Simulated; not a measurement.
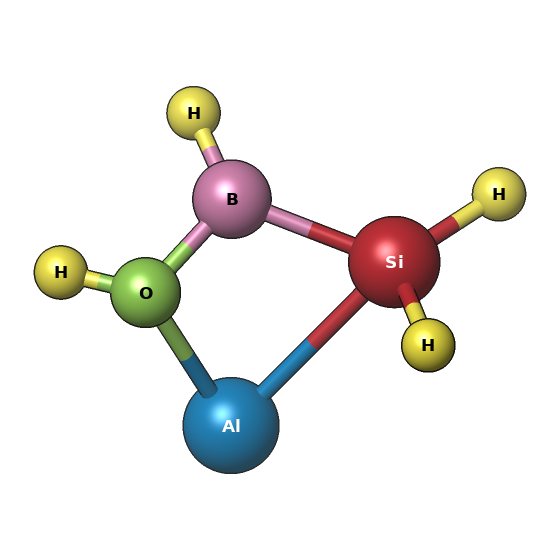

Rendered structure (ball-and-stick style). Every bond is drawn as one stick, whatever its order.

The geometry was computed by an optimisation with PBE0-D4/def2-TZVP. No frequency run is at hand to confirm it as a minimum.

Give the formula.

AlBH₄OSi, 8 atoms: 1 aluminium, 1 boron, 4 hydrogen, 1 oxygen and 1 silicon.

How many bonds of each kind are drawn?

2 Si–H, 1 Al–O, 1 B–H, 1 B–Si, 1 B–O, 1 O–H, 1 Al–Si. Sticks follow a distance rule.

How many sets of symmetry-equivalent atoms are there?

8: 1 B, 1 Al, 1 O, 1 Si, 1 H, 1 H, 1 H, 1 H.

More results for the same structure follow; atom numbers are the same in all pictures, views and colours differ.

### Shape

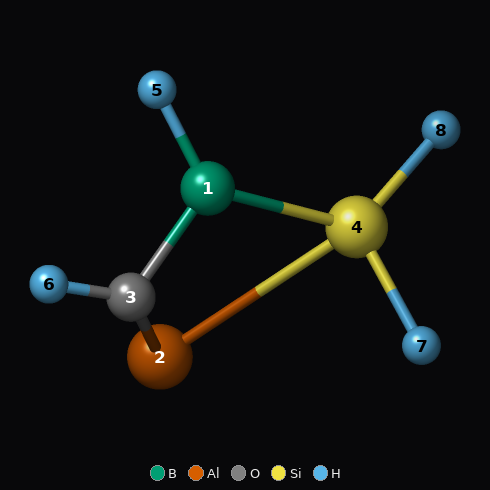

No frequency run is at hand to confirm it as a minimum.

Describe the coordination of atom 2.

Al2 has 2 neighbours (O3 at 2.10, Si4 at 2.68 Å); the arrangement is bent.

How are the neighbours of atom 3 arranged?

O3 has 3 neighbours (B1 at 1.44, Al2 at 2.10, H6 at 0.96 Å); the arrangement is trigonal pyramidal.

What is the dihedral angle Si4–Al2–O3–B1?

29° in size, that is syn (eclipsed).

### Electronic properties

No frequency run is at hand to confirm it as a minimum. Properties computed with RKS PBE0-D4/def2-TZVPP.

Estimate the dispersion correction.

−15.8 kJ/mol.

What is the HOMO energy (Kohn–Sham orbital)?

−5.21 eV.

Estimate the HOMO–LUMO gap.

3.41 eV.

### Dipole moment

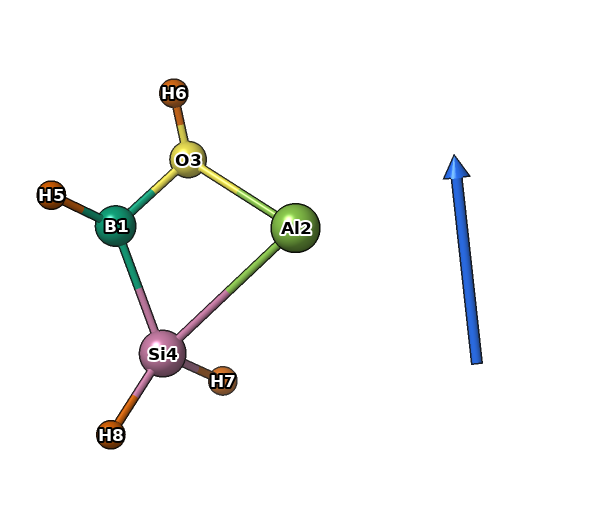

The arrow beside the molecule shows the direction of the dipole moment, from the negative to the positive end (its length means nothing). No frequency run is at hand to confirm it as a minimum. Level of theory: RKS PBE0-D4/def2-TZVP.

How large is the dipole moment?

2.25 D; it points from the side of H8 to the side of H6 (the outermost atoms at the two ends).

### Charges

The questions are on Mulliken charges. No frequency run is at hand to confirm it as a minimum. Method: RKS PBE0-D4/def2-TZVP.

Which atom carries the highest charge (most positive or least negative)?

H6 (0.34 e).

And the lowest?

O3 (−0.36 e).

Give the Mulliken charges atom by atom.

```json
{"atom": "B1", "value (e)": "0.04"}
{"atom": "Al2", "value (e)": "0.15"}
{"atom": "O3", "value (e)": "−0.36"}
{"atom": "Si4", "value (e)": "−0.19"}
{"atom": "H5", "value (e)": "0.01"}
{"atom": "H6", "value (e)": "0.34"}
{"atom": "H7", "value (e)": "0.01"}
{"atom": "H8", "value (e)": "0.00"}
```

Mulliken values depend strongly on the basis set and can even reverse the polarity of a bond.

Wall times with 8 atoms in the input: PBE0-D4/def2-TZVPP, 3.3 s; PBE0-D4/def2-TZVP, 41 s. They ran on 2 threads of Arm Neoverse V2. Launch command: `dft run in.yaml --threads 2 --pin off --events-out ev --progress --plain --max-ram 4352MiB`. The times give a sense of scale, and aren't a controlled comparison. The hosts were shared with other jobs. The program was a development build.
